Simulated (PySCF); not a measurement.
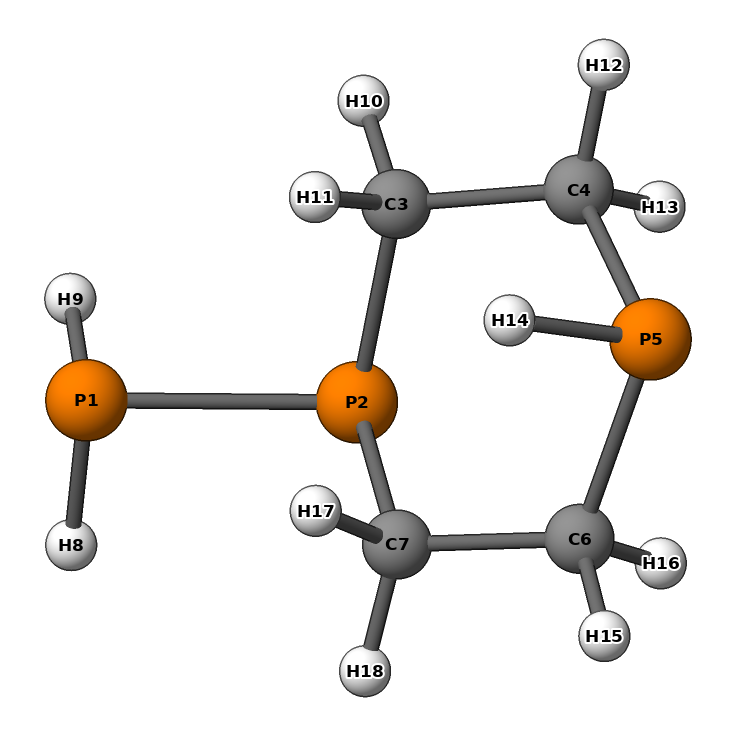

The questions are on isotropic NMR shieldings of the P atoms. The computed structure is the end point of a GFN2-xTB optimisation. No frequency run is at hand to confirm it as a minimum. Properties computed with GIAO PBE0/pcSseg-1 NMR shielding, non-relativistic, gas phase (PySCF 2.14.0).

List the isotropic NMR shieldings of the P atoms.

```json
{"atom": "P1", "σ (ppm)": "524.0"}
{"atom": "P2", "σ (ppm)": "407.9"}
{"atom": "P5", "σ (ppm)": "387.7"}
```

The geometry is semi-empirical. Around P such bond lengths and angles can be off by a tenth of an ångström or more and by several degrees, and values that hang on the shape move with them.

Timing: the PBE0/pcSseg-1 NMR shielding run behind this (18 atoms in its input) needed 87 s (wall time) on one thread (processor not recorded).
